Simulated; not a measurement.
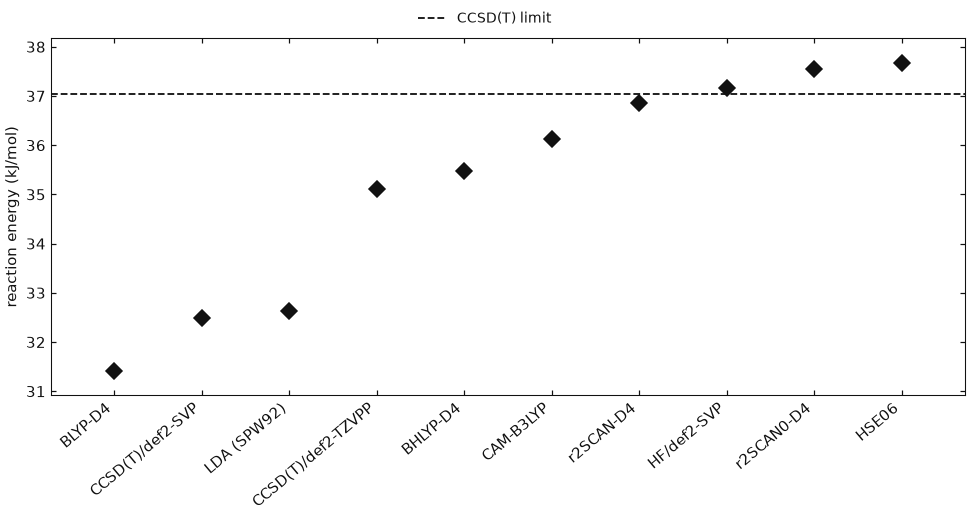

Electronic reaction energy of C₂H₅I (CCI) + BSiNH₅Cl (BN[SiH2]Cl) → CH₇BClNSi (BN(C)[SiH2]Cl) + CH₃I (CI) (SMILES in brackets) at several levels (functionals in def2-TZVPP unless a basis is named), isolated molecules at PBE0-D4 triple-zeta geometries, minima by their frequencies, no zero-point or thermal terms. The line is frozen-core CCSD(T) at the basis limit (MP2 extrapolated from triple and quadruple zeta, plus CCSD(T) less MP2 in a smaller set). No dispersion term is added to CAM-B3LYP and HSE06. The distance of CCSD(T)/def2-SVP, CCSD(T)/def2-TZVPP and HF/def2-SVP to the limit includes basis error. Core potentials past Kr.

What range do the values span, the line included?

Answer. From 31.4 kJ/mol (BLYP-D4) to 37.7 kJ/mol (HSE06).

Give the values.

Answer.
```tsv
level	kJ/mol	less CCSD(T) limit
BLYP-D4	31.4	−5.6
CCSD(T)/def2-SVP	32.5	−4.5
LDA (SPW92)	32.6	−4.4
CCSD(T)/def2-TZVPP	35.1	−1.9
BHLYP-D4	35.5	−1.6
CAM-B3LYP	36.1	−0.9
r2SCAN-D4	36.8	−0.2
HF/def2-SVP	37.2	0.1
r2SCAN0-D4	37.5	0.5
HSE06	37.7	0.6
CCSD(T) limit	37.0	0.0
```

Caveats: outer-core shells are correlated without core-valence functions, which makes the correlated values less sure; spin-orbit coupling is left out, and with I it can shift these values; one conformer of each flexible molecule.
